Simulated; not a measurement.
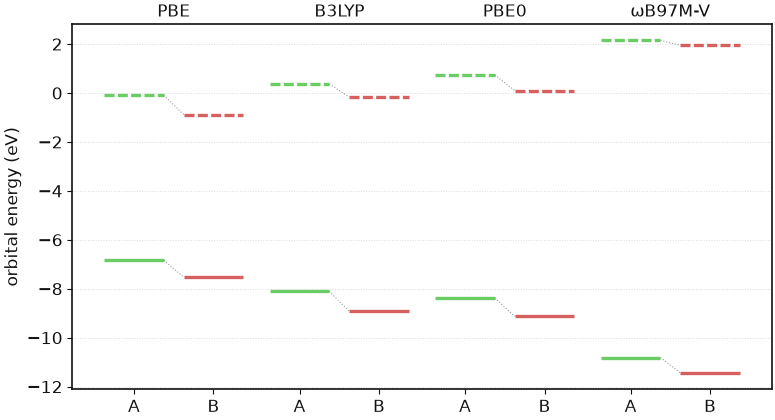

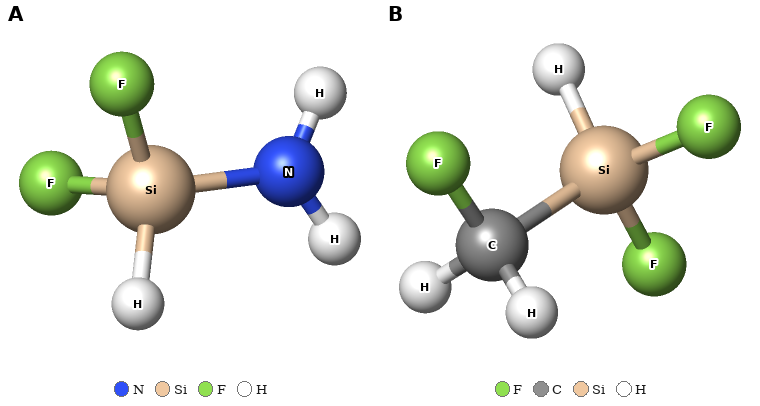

One change: A, SiNH₃F₂ (SMILES N[SiH](F)F), becomes B, CH₃F₃Si (SMILES FC[SiH](F)F). NH₂ on Si is replaced by CH₂F (bound through C). HOMO (solid) and LUMO (dashed) computed in def2-TZVPP at PBE0-D4/def2-TZVP geometries, both minima by their frequencies, gas phase. Empty levels above zero depend strongly on the basis.

Q: What does the change do to HOMO and LUMO?

A: PBE: the HOMO falls by 0.69 eV, the LUMO falls by 0.79 eV, and the separation goes from 6.74 to 6.65 eV. B3LYP: the HOMO falls by 0.81 eV, the LUMO falls by 0.54 eV, and the separation goes from 8.48 to 8.75 eV. PBE0: the HOMO falls by 0.75 eV, the LUMO falls by 0.63 eV, and the separation goes from 9.12 to 9.23 eV. ωB97M-V: the HOMO falls by 0.62 eV, the LUMO falls by 0.20 eV, and the separation goes from 12.96 to 13.38 eV.

Q: Do the functionals agree on the effect?

A: They agree on the direction for both levels; the HOMO shift lies between −0.81 and −0.62 eV and the LUMO shift between −0.79 and −0.20 eV, while the separations themselves differ by up to 6.7 eV between functionals.

Note: one conformer of each flexible molecule.
